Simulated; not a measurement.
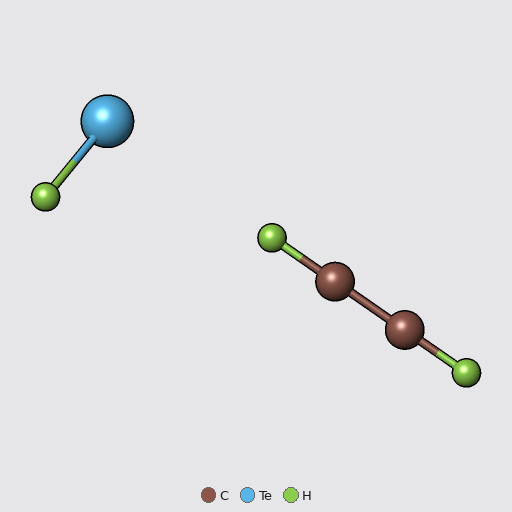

The species has charge −1 and is a spin singlet. The geometry was computed by an optimisation with PBE0-D4/def2-TZVPD. No frequency run is at hand to confirm it as a minimum. Method: RHF-CCSD(T), frozen core/def2-TZVPPD, core potentials on Te.

> Estimate the T1 diagnostic.

0.011.

The CCSD(T)/def2-TZVPPD run behind this (6 atoms in its input) needed 73 s (wall time) on 2 threads of Arm Neoverse V2. The host was shared, so the time is rough. The program was a development build.
